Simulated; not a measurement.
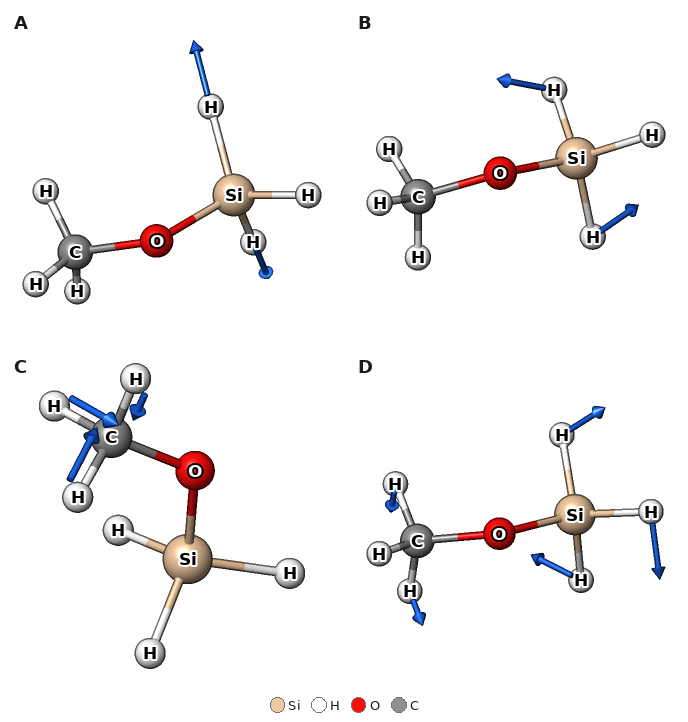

4 normal modes of one molecule or complex, as arrows. Harmonic vibrations computed with RKS PBE0-D4/def2-TZVP at a stationary point of the same level.

Question: Match the panels to the wavenumbers 130 cm⁻¹, 715 cm⁻¹, 2206 cm⁻¹, 3011 cm⁻¹.

Answer: A: 2206 cm⁻¹, in-phase stretching of 2 Si–H bonds
B: 715 cm⁻¹, H–Si–O bending
C: 3011 cm⁻¹, in-phase stretching of 3 C–H bonds
D: 130 cm⁻¹, a torsion or out-of-plane motion in which bond lengths and bond angles hardly change

Timing: a run of the PBE0-D4/def2-TZVP vibrational analysis behind this (9 atoms in its input) took 38 s of wall time on 4 threads of Arm Neoverse V2. The host was shared with other jobs. The program was a development build.
